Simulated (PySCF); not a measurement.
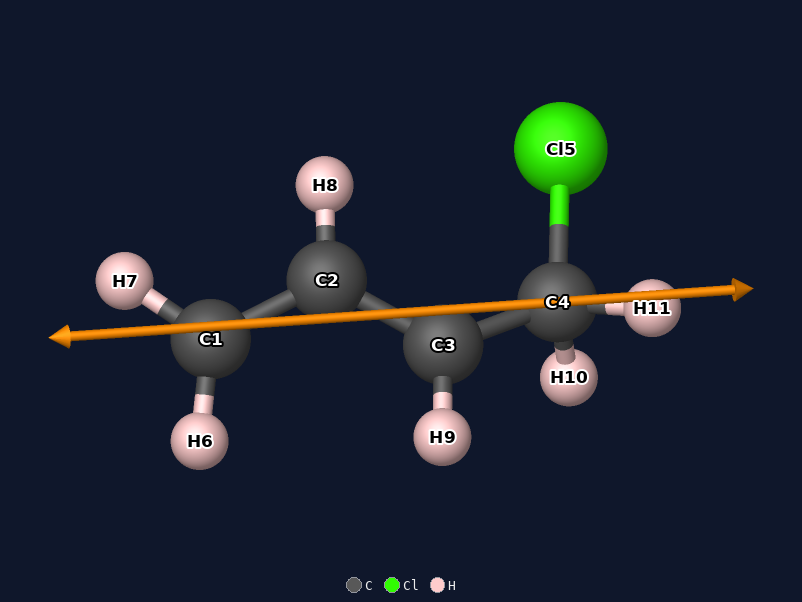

The double arrow shows the direction of the transition dipole to excited singlet state 4 (its length means nothing). State: charge +1, singlet. Geometry: a frame of a GFN2-xTB molecular-dynamics simulation, not a minimum. Level of theory: TDDFT PBE0/def2-SVPD, vertical, gas phase, core orbitals frozen in the response (PySCF 2.14.0).

Question: Where does the transition lie, and how strong is it?

Answer: 5.39 eV (230 nm), oscillator strength 0.36, mainly HOMO−2 → LUMO (weight 0.71); transition dipole 4.20 D.

Cost: the TDDFT PBE0/def2-SVPD run behind this (11 atoms in its input) took 12 s of wall time on one thread of Arm Neoverse V2, with a peak memory of 0.66 GiB. The host was shared, so the time is rough.
